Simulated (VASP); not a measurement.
# Germanene and its bilayer

Aim: relax germanene, place its levels against the vacuum, then find how two sheets stack and bind.

Program: VASP 6.6.1. Level of theory: optB86b-vdW; plane waves and PAW (Ge), in the first sound run; inputs show where later runs differ. Results are calculated unless marked as measured.

### Step 1. The structure

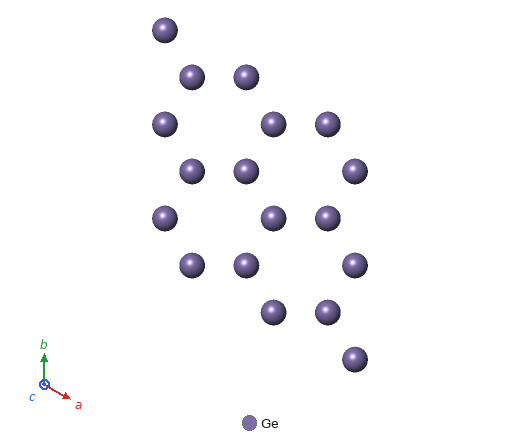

The cell as given, from above (germanium purple). 3×3×1 cells are drawn.

The cell holds 2 atoms: 2 Ge. Its edges and angles: a = 4.060 Å, b = 4.060 Å, c = 22.000 Å, α = 90.0°, β = 90.0°, γ = 120.0°. Vacuum lies along c.

### Step 2. Relaxing the monolayer

The sheet's cell relaxes in its plane with the atoms, while the vacuum is kept.

The input, INCAR:

```
SYSTEM = Ge
PREC = Normal
ENCUT = 350
EDIFF = 1E-06
NELM = 120
ISMEAR = 0
SIGMA = 0.03
LREAL = .FALSE.
ALGO = Normal
GGA = MK
AGGAC = 0
LUSE_VDW = .TRUE.
PARAM1 = 0.1234
PARAM2 = 1
LASPH = .TRUE.
NBANDS = 10
LORBIT = 11
LWAVE = .FALSE.
LCHARG = .FALSE.
KPAR = 4
IBRION = 2
NSW = 50
ISIF = 3
EDIFFG = -0.015
POTIM = 0.4
IDIPOL = 3
LDIPOL = .TRUE.
DIPOL = 0.5 0.5 0.5
LATTICE_CONSTRAINTS = .TRUE. .TRUE. .FALSE.
```

The input, POSCAR:

```
Ge
1.0
    4.0600000000      0.0000000000      0.0000000000
   -2.0300000000      3.5160631394      0.0000000000
    0.0000000000      0.0000000000     22.0000000000
Ge
2
Direct
    0.3333333333      0.6666666667      0.4843181818
    0.6666666667      0.3333333333      0.5156818182
```

The input, KPOINTS:

```
Automatic mesh
0
Gamma
9 9 1
0 0 0
```

PAW data sets: Ge (PBE family, release 64).

Command:

```bash
$ mpirun -np 4 vasp_std
```

The log of the run:

```text
[banner, memory and clock lines left out]
running    4 mpi-ranks, on    1 nodes
 distrk:  each k-point on    1 cores,    4 groups
 distr:  one band on    1 cores,    1 groups

 POSCAR found type information on POSCAR Ge
 POSCAR found :  1 types and       2 ions
|                                                                             |
|               ----> ADVICE to this user running VASP <----                  |
|                                                                             |
|     You have switched on vdW-DFT.                                           |
|     This routine was written and supplied by Jiri Klimes. We recommend      |
|     that you carefully read and cite the following publications:            |
|       J. Klimes, D.R. Bowler, A. Michelides                                 |
|          J. Phys.: Cond Matt. 22 022201 (2010)                              |
|       J. Klimes, D.R. Bowler, A. Michelides                                 |
|          Phys. Rev. B. 83, 195131 (2011)                                    |
|     and references therein.                                                 |
|                                                                             |

|                                                                             |
|               ----> ADVICE to this user running VASP <----                  |
|                                                                             |
|     You enforced a specific xc type in the INCAR file but a different       |
|     [... a line on the potential file left out ...]
|     I HOPE YOU KNOW WHAT YOU ARE DOING!                                     |
|                                                                             |

 LDA part: xc-table for (Slater+PW92), standard interpolation
 POSCAR, INCAR and KPOINTS ok, starting setup
 FFT: planning ... GRIDC
 FFT: planning ... GRID_SOFT
 FFT: planning ... GRID
 WAVECAR not read
 entering main loop
       N       E                     dE             d eps       ncg     rms          rms(c)
DAV:   1     0.385938103184E+02    0.38594E+02   -0.17256E+03   240   0.350E+02
DAV:   2    -0.198640833286E+01   -0.40580E+02   -0.38921E+02   362   0.700E+01
DAV:   3    -0.540829604143E+01   -0.34219E+01   -0.34119E+01   310   0.273E+01
DAV:   4    -0.546097111064E+01   -0.52675E-01   -0.52579E-01   386   0.383E+00
DAV:   5    -0.546119293903E+01   -0.22183E-03   -0.22182E-03   354   0.189E-01    0.262E+00
DAV:   6    -0.536974449818E+01    0.91448E-01   -0.62108E-02   266   0.108E+00    0.157E+00
DAV:   7    -0.531437732594E+01    0.55367E-01   -0.14857E-01   332   0.167E+00    0.159E-01
DAV:   8    -0.531095832542E+01    0.34190E-02   -0.43951E-03   326   0.354E-01    0.497E-02
DAV:   9    -0.531009288099E+01    0.86544E-03   -0.35870E-04   314   0.732E-02    0.351E-02
DAV:  10    -0.530739613494E+01    0.26967E-02   -0.14437E-03   266   0.134E-01    0.188E-02
DAV:  11    -0.530733489122E+01    0.61244E-04   -0.37903E-04   244   0.115E-01    0.981E-03
DAV:  12    -0.530762520368E+01   -0.29031E-03   -0.14944E-04   244   0.832E-02    0.617E-03
DAV:  13    -0.530793686951E+01   -0.31167E-03   -0.92489E-05   262   0.436E-02    0.192E-03
DAV:  14    -0.530801546997E+01   -0.78600E-04   -0.11026E-05   298   0.132E-02    0.135E-03
DAV:  15    -0.530808974654E+01   -0.74277E-04   -0.20740E-05   274   0.133E-02    0.482E-04
DAV:  16    -0.530810081952E+01   -0.11073E-04   -0.14435E-06   296   0.342E-03    0.263E-04
DAV:  17    -0.530810899993E+01   -0.81804E-05   -0.14671E-06   248   0.318E-03    0.882E-05
DAV:  18    -0.530811038581E+01   -0.13859E-05   -0.25072E-07   276   0.129E-03    0.255E-05
DAV:  19    -0.530811049018E+01   -0.10437E-06   -0.58150E-09   320   0.385E-04
   1 F= -.53081105E+01 E0= -.53076926E+01  d E =-.530811E+01
 curvature:   0.00 expect dE= 0.000E+00 dE for cont linesearch  0.000E+00
 trial: gam= 0.00000 g(F)=  0.278E-03 g(S)=  0.808E-03 ort = 0.000E+00 (trialstep = 0.100E+01)
 search vector abs. value=  0.109E-02
 bond charge predicted
       N       E                     dE             d eps       ncg     rms          rms(c)
DAV:   1    -0.530904370831E+01   -0.93332E-03   -0.12663E-02   266   0.549E-01    0.731E-02
DAV:   2    -0.530886510176E+01    0.17861E-03   -0.29223E-04   304   0.882E-02    0.426E-02
DAV:   3    -0.530876447468E+01    0.10063E-03   -0.21742E-04   274   0.674E-02    0.909E-03
DAV:   4    -0.530876314788E+01    0.13268E-05   -0.59423E-06   332   0.136E-02    0.707E-03
DAV:   5    -0.530875500388E+01    0.81440E-05   -0.36466E-06   304   0.838E-03    0.162E-03
DAV:   6    -0.530875571190E+01   -0.70802E-06   -0.91630E-08   284   0.137E-03
   2 F= -.53087557E+01 E0= -.53083378E+01  d E =-.645222E-03
[...]
3 F= -.53087871E+01 E0= -.53083692E+01  d E =-.676624E-03
[...]
4 F= -.53090596E+01 E0= -.53086417E+01  d E =-.272506E-03
 trial-energy change:   -0.000273  1 .order   -0.000277   -0.000352   -0.000203
 step:   2.4817(harm=  2.4817)  dis= 0.00725  next Energy=    -5.309202 (dE=-0.415E-03)
 bond charge predicted
       N       E                     dE             d eps       ncg     rms          rms(c)
DAV:   1    -0.530917104425E+01   -0.11173E-03   -0.84130E-03   244   0.454E-01    0.174E-02
DAV:   2    -0.530919495805E+01   -0.23914E-04   -0.36771E-04   258   0.901E-02    0.735E-03
DAV:   3    -0.530919274620E+01    0.22119E-05   -0.49522E-06   292   0.121E-02    0.481E-03
DAV:   4    -0.530918832887E+01    0.44173E-05   -0.24503E-06   268   0.832E-03    0.840E-04
DAV:   5    -0.530918853696E+01   -0.20810E-06   -0.13046E-07   284   0.186E-03
   5 F= -.53091885E+01 E0= -.53087706E+01  d E =-.401422E-03
 curvature:  -1.64 expect dE=-0.548E-06 dE for cont linesearch -0.342E-07
 trial: gam=-0.00743 g(F)=  0.245E-07 g(S)=  0.309E-06 ort =-0.304E-05 (trialstep = 0.134E+01)
 search vector abs. value=  0.403E-06
 reached required accuracy - stopping structural energy minimisation
```

Elapsed: 2.3 min, on 4 MPI ranks of Intel Xeon 6975P-C (Granite Rapids), shared host; peak memory 1.8 GiB; 8.4 min of CPU time.

The logs omit lines about the potential files and the build; timing stands in the text.

From OUTCAR (step 2):

```text
ion  position               nearest neighbor table
   1  0.333  0.667  0.484-   2 2.44   2 2.44   2 2.44
   2  0.667  0.333  0.516-   1 2.44   1 2.44   1 2.44

  LATTYP: Found a hexagonal cell.
 ALAT       =     4.0600000000
 C/A-ratio  =     5.4187192118

 Subroutine GETGRP returns: Found 12 space group operations
 (whereof 12 operations were pure point group operations)

The static configuration has the point symmetry D_3d.

 Found     12 irreducible k-points:

   k-points           NKPTS =     12   k-points in BZ     NKDIM =     12   number of bands    NBANDS=     10

   dimension x,y,z NGX =    20 NGY =   20 NGZ =  108
   dimension x,y,z NGXF=    40 NGYF=   40 NGZF=  216

   ENCUT  =  350.0 eV  25.72 Ry    5.07 a.u.   6.19  6.19 33.56*2*pi/ulx,y,z

   NELECT =       8.0000    total number of electrons

 k-points in reciprocal lattice and weights: Automatic mesh
   0.00000000  0.00000000  0.00000000       0.012
   0.11111111  0.00000000  0.00000000       0.074
   0.22222222  0.00000000  0.00000000       0.074
   0.33333333  0.00000000  0.00000000       0.074
   0.44444444  0.00000000  0.00000000       0.074
   0.11111111  0.11111111  0.00000000       0.074
   0.22222222  0.11111111  0.00000000       0.148
   0.33333333  0.11111111  0.00000000       0.148
   0.44444444  0.11111111  0.00000000       0.074
   0.22222222  0.22222222  0.00000000       0.074
   0.33333333  0.22222222  0.00000000       0.148
   0.33333333  0.33333333  0.00000000       0.025

 dipolmoment           0.000000      0.000000      0.000000 electrons x Angstroem

 average (electrostatic) potential at core
       1 -39.9147       2 -39.9147

 E-fermi :  -3.4265

 k-point     1 :       0.0000    0.0000    0.0000
  band No.  band energies     occupation
      1     -14.5914      2.00000
      2      -6.9811      2.00000
      3      -3.7914      2.00000
      4      -3.7914      2.00000
      5      -2.8894      0.00000
      6      -1.3353      0.00000
      7       0.3275      0.00000
      8       0.4752      0.00000
      9       0.4752      0.00000
    ...

 k-point     2 :       0.1111    0.0000    0.0000
  band No.  band energies     occupation
      1     -14.4578      2.00000
      2      -7.1106      2.00000
      3      -4.9863      2.00000
      4      -4.0560      2.00000
      5      -1.7094      0.00000
      6      -1.2630      0.00000
      7       0.3484      0.00000
      8       0.4834      0.00000
      9       0.9147      0.00000
    ...

 k-point     3 :       0.2222    0.0000    0.0000
  band No.  band energies     occupation
      1     -14.0631      2.00000
      2      -7.9869      2.00000
      3      -5.5333      2.00000
      4      -4.5773      2.00000
      5      -1.5206      0.00000
      6      -1.1395      0.00000
      7       0.7180      0.00000
      8       0.9051      0.00000
      9       1.5599      0.00000
    ...

Total vdW correction in eV:      1.8195218

  Total        0.0028309      0.0028309     -0.0027520      0.0000000     -0.0000000     -0.0000000
  in kB        0.0145409      0.0145409     -0.0141355      0.0000000     -0.0000000     -0.0000000
  external PRESSURE =       0.0049821 kB  Pullay stress =       0.0000000 kB

  energy-cutoff  :      350.00
  volume of cell :      311.92
      direct lattice vectors                 reciprocal lattice vectors
     4.046199936  0.000000000  0.000000000     0.247145474  0.142689506  0.000000000
    -2.023099968  3.504111933  0.000000000     0.000000000  0.285379012  0.000000000
     0.000000000  0.000000000 22.000000000     0.000000000  0.000000000  0.045454545

 POSITION                                       TOTAL-FORCE (eV/Angst)
 -----------------------------------------------------------------------------------
     -0.00000      2.33607     10.64484        -0.000000     -0.000000      0.000564
      2.02310      1.16804     11.35516         0.000000      0.000000     -0.000564
 -----------------------------------------------------------------------------------
    total drift:                               -0.000000      0.000000      0.000000

  FREE ENERGIE OF THE ION-ELECTRON SYSTEM (eV)
  ---------------------------------------------------
  free  energy   TOTEN  =        -5.3091885370 eV

  energy  without entropy=       -5.3083527005  energy(sigma->0) =       -5.30877062

Total vdW correction in eV:      1.8194741

 reached required accuracy - stopping structural energy minimisation

 vacuum level on the upper side and lower side of the slab         1.151         1.151

 total charge
# of ion       s       p       d       tot
------------------------------------------
    1        1.191   1.123   0.043   2.357
    2        1.191   1.123   0.043   2.357
--------------------------------------------------
tot          2.382   2.246   0.087   4.715

[... 3 further parts left out ...]
```

CONTCAR:

```
Ge
   1.00000000000000
     4.0461999356458618    0.0000000000000000    0.0000000000000000
    -2.0230999678229309    3.5041119330950963    0.0000000000000000
     0.0000000000000000    0.0000000000000000   22.0000000000000000
  Ge
     2
Direct
     0.3333333332999970    0.6666666667000030    0.4838564851215209
     0.6666666667000030    0.3333333332999970    0.5161435148784792
```

The PAW data sets were made with PBE, which is usual practice but a small mismatch for other functionals. The data set Ge keeps the semicore shell frozen, which is cheaper and a little less accurate. The run keeps the 12 symmetry operations of its start, so it cannot find a distortion of lower symmetry.

The steps of the relaxation:

```tsv
step	energy less that of the first step (eV)	largest force (eV/Å)	pressure (GPa)	volume (Å³)
1	0.0000	0.0600	-0.04	314.05
2	-0.0006	0.0572	0.01	312.30
3	-0.0007	0.0565	0.02	311.85
4	-0.0009	0.0326	0.01	311.88
5	-0.0011	0.0006	0.00	311.92
```

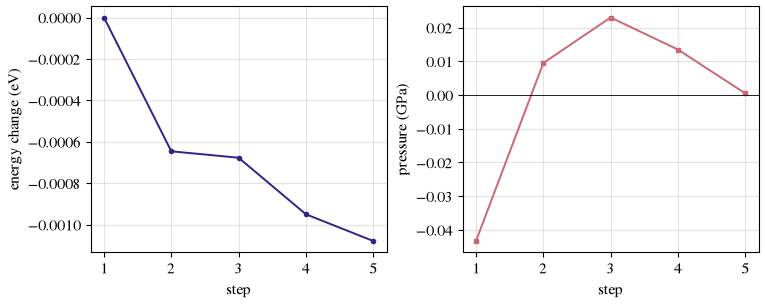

Energy and pressure along the relaxation.

```tsv
cell as run	before	after	change
a (Å)	4.060	4.046	-0.3 %
b (Å)	4.060	4.046	-0.3 %
```

The atoms that moved most (Å, along periodic axes as changes of fractional coordinates times the final cell, across vacuum about the mean position):

```tsv
atom	dx	dy	dz	length
Ge1	0.000	0.000	-0.010	0.010
Ge2	0.000	0.000	0.010	0.010
```

Final coordinates:

```cif
data_structure
_symmetry_space_group_name_H-M 'P 1'
_symmetry_Int_Tables_number 1
_cell_length_a 4.0462
_cell_length_b 4.0462
_cell_length_c 22.0000
_cell_angle_alpha 90.000
_cell_angle_beta 90.000
_cell_angle_gamma 120.000
_cell_volume 311.92
loop_
_atom_site_label
_atom_site_type_symbol
_atom_site_fract_x
_atom_site_fract_y
_atom_site_fract_z
_atom_site_occupancy
Ge1 Ge 0.33333 0.66667 0.48386 1
Ge2 Ge 0.66667 0.33333 0.51614 1
```

This step gave:

```yaml
electronic_cycles: 39
electrons: 8
free_energy_toten: -5.309 eV
energy_at_zero_smearing: -5.309 eV
fermi_energy: -3.426 eV
metallic: yes
dipole_moment: 0, 0, 0 e·Å
```

The run ended after 5 ionic steps, 0.001 eV below its first step, once forces and stress met EDIFFG = -0.015.

### Step 3. A second relaxation

The plane waves were chosen for the start cell, so the relaxation is repeated from its end.

INCAR: that of step 2 with these lines changed.

```diff
@@ -21,3 +21,3 @@
 IBRION = 2
-NSW = 50
+NSW = 30
 ISIF = 3
```

The input, POSCAR:

```
Ge
1.0
    4.0461999356      0.0000000000      0.0000000000
   -2.0230999678      3.5041119331      0.0000000000
    0.0000000000      0.0000000000     22.0000000000
Ge
2
Direct
    0.3333333333      0.6666666667      0.4838564851
    0.6666666667      0.3333333333      0.5161435149
```

KPOINTS is that of step 2.

Command:

```bash
$ mpirun -np 4 vasp_std
```

The log of the run:

```text
[banner, memory and clock lines left out]
running    4 mpi-ranks, on    1 nodes
 distrk:  each k-point on    1 cores,    4 groups
 distr:  one band on    1 cores,    1 groups

 POSCAR found type information on POSCAR Ge
 POSCAR found :  1 types and       2 ions
 [... a notice as in an earlier step ...]

 [... a notice as in an earlier step ...]

 LDA part: xc-table for (Slater+PW92), standard interpolation
 POSCAR, INCAR and KPOINTS ok, starting setup
 FFT: planning ... GRIDC
 FFT: planning ... GRID_SOFT
 FFT: planning ... GRID
 WAVECAR not read
 entering main loop
       N       E                     dE             d eps       ncg     rms          rms(c)
DAV:   1     0.388634800456E+02    0.38863E+02   -0.16959E+03   240   0.354E+02
DAV:   2    -0.233057900154E+01   -0.41194E+02   -0.37521E+02   376   0.688E+01
DAV:   3    -0.543010722508E+01   -0.30995E+01   -0.30943E+01   302   0.264E+01
DAV:   4    -0.546979648214E+01   -0.39689E-01   -0.39668E-01   392   0.354E+00
DAV:   5    -0.546984639363E+01   -0.49911E-04   -0.49906E-04   330   0.131E-01    0.264E+00
DAV:   6    -0.537400075551E+01    0.95846E-01   -0.66052E-02   290   0.111E+00    0.158E+00
DAV:   7    -0.531575527683E+01    0.58245E-01   -0.15762E-01   346   0.172E+00    0.163E-01
DAV:   8    -0.531207099457E+01    0.36843E-02   -0.48129E-03   332   0.372E-01    0.520E-02
DAV:   9    -0.531118180001E+01    0.88919E-03   -0.37428E-04   352   0.749E-02    0.367E-02
DAV:  10    -0.530846158870E+01    0.27202E-02   -0.14865E-03   288   0.137E-01    0.194E-02
DAV:  11    -0.530827227515E+01    0.18931E-03   -0.43363E-04   248   0.121E-01    0.106E-02
DAV:  12    -0.530865561859E+01   -0.38334E-03   -0.16820E-04   244   0.884E-02    0.619E-03
DAV:  13    -0.530896280495E+01   -0.30719E-03   -0.88211E-05   266   0.444E-02    0.212E-03
DAV:  14    -0.530904575737E+01   -0.82952E-04   -0.14135E-05   282   0.151E-02    0.167E-03
DAV:  15    -0.530913263978E+01   -0.86882E-04   -0.26242E-05   272   0.149E-02    0.604E-04
DAV:  16    -0.530914274401E+01   -0.10104E-04   -0.18358E-06   288   0.386E-03    0.300E-04
DAV:  17    -0.530915140864E+01   -0.86646E-05   -0.16445E-06   248   0.336E-03    0.785E-05
DAV:  18    -0.530915248492E+01   -0.10763E-05   -0.72156E-08   304   0.822E-04    0.291E-05
DAV:  19    -0.530915288930E+01   -0.40437E-06   -0.33394E-08   262   0.581E-04
   1 F= -.53091529E+01 E0= -.53087350E+01  d E =-.530915E+01
 curvature:   0.00 expect dE= 0.000E+00 dE for cont linesearch  0.000E+00
 trial: gam= 0.00000 g(F)=  0.444E-07 g(S)=  0.196E-06 ort = 0.000E+00 (trialstep = 0.100E+01)
 search vector abs. value=  0.241E-06
 reached required accuracy - stopping structural energy minimisation
```

It took 57 s on 4 MPI ranks; peak memory 1.8 GiB.

Parts of OUTCAR (step 3):

```text
  LATTYP: Found a hexagonal cell.
 ALAT       =     4.0461999356
 C/A-ratio  =     5.4372004227

The static configuration has the point symmetry D_3d.

 Found     12 irreducible k-points:

   ENCUT  =  350.0 eV  25.72 Ry    5.07 a.u.   6.17  6.17 33.56*2*pi/ulx,y,z

   NELECT =       8.0000    total number of electrons

 E-fermi :  -3.4239

 k-point     1 :       0.0000    0.0000    0.0000
  band No.  band energies     occupation
      1     -14.5885      2.00000
      2      -6.9784      2.00000
      3      -3.7885      2.00000
      4      -3.7885      2.00000
      5      -2.8866      0.00000
      6      -1.3285      0.00000
      7       0.4030      0.00000
      8       0.4781      0.00000
      9       0.4781      0.00000
    ...

 k-point     2 :       0.1111    0.0000    0.0000
  band No.  band energies     occupation
      1     -14.4549      2.00000
      2      -7.1078      2.00000
      3      -4.9835      2.00000
      4      -4.0531      2.00000
      5      -1.7064      0.00000
      6      -1.2569      0.00000
      7       0.3571      0.00000
      8       0.5564      0.00000
      9       0.9630      0.00000
    ...

Total vdW correction in eV:      1.8194941

  Total        0.0022562      0.0022562     -0.0068062      0.0000000      0.0000000      0.0000000
  in kB        0.0115888      0.0115888     -0.0349599      0.0000000      0.0000000      0.0000000
  external PRESSURE =      -0.0039274 kB  Pullay stress =       0.0000000 kB

 POSITION                                       TOTAL-FORCE (eV/Angst)
 -----------------------------------------------------------------------------------
     -0.00000      2.33607     10.64484         0.000000     -0.000000      0.000758
      2.02310      1.16804     11.35516        -0.000000      0.000000     -0.000758
 -----------------------------------------------------------------------------------
    total drift:                                0.000000     -0.000000      0.000000

  FREE ENERGIE OF THE ION-ELECTRON SYSTEM (eV)
  ---------------------------------------------------
  free  energy   TOTEN  =        -5.3091528893 eV

  energy  without entropy=       -5.3083170529  energy(sigma->0) =       -5.30873497

Total vdW correction in eV:      1.8194933

 vacuum level on the upper side and lower side of the slab         1.154         1.154

[... 9 parts as in an earlier step ...]

[... 5 further parts left out ...]
```

CONTCAR:

```
Ge
   1.00000000000000
     4.0461999355999998    0.0000000000000000    0.0000000000000000
    -2.0230999677999999    3.5041119330999999    0.0000000000000000
     0.0000000000000000    0.0000000000000000   22.0000000000000000
  Ge
     2
Direct
     0.3333333332999970    0.6666666667000030    0.4838564850999987
     0.6666666667000030    0.3333333332999970    0.5161435149000013
```

Little changed from the start: no atom moved by 0.005 Å and no cell edge by 0.1 %.

Numbers from this step:

```yaml
electronic_cycles: 19
fermi_energy: -3.424 eV
```

The start already met the threshold, so nothing moved.

(Part 1 of 5 ends here.)

[Lines on the potential files, build, host, timing and source positions are cut from VASP's logs without a mark.]

[Logs are printed without paths, hosts, clocks, repeated set-up lines and the standing remarks that a program may print on its own settings, such as how far it seeks lower states.]

[Hosts, paths, dates, database ids (printed as entryN), source tags and the programs' standing remarks are cut or masked in the printed files.]

[Runs that stopped without an error message from VASP are left out.]

[In band tables of VASP the shares of atoms and orbitals are scaled to a sum of 1 inside the atoms' spheres.]
